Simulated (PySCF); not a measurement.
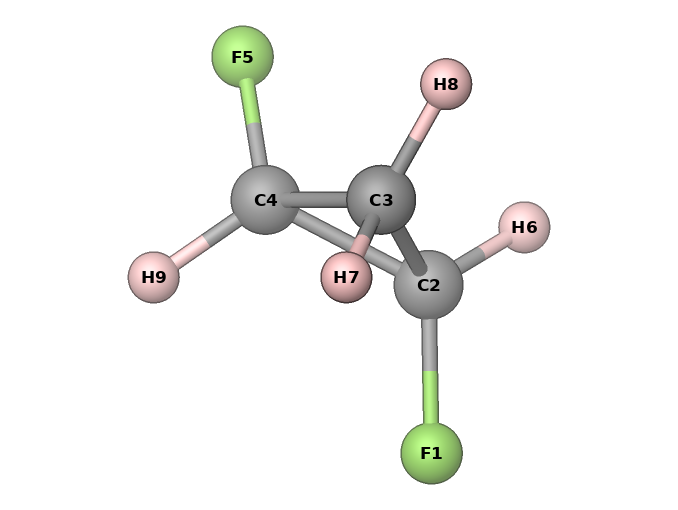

Atoms fade into the background with distance from the viewer. The geometry was computed by an optimisation with PBE0-D3(BJ)/def2-SVP. No frequency run is at hand to confirm it as a minimum.

Find the stereocentres and stereogenic double bonds.

Centres: C2, C4.

Give the R/S and E/Z labels.

C2: R (priorities F1 > C4 > C3 > H6); C4: R (priorities F5 > C2 > C3 > H9).

Write the isomeric SMILES.

F[C@@H]1C[C@H]1F

Time and hardware: the PBE0-D3(BJ)/def2-SVP geometry optimisation behind this (9 atoms in its input) took 16 s on one thread of Arm Neoverse V2, with a peak memory of 0.38 GiB. The host was shared, so the time is rough.
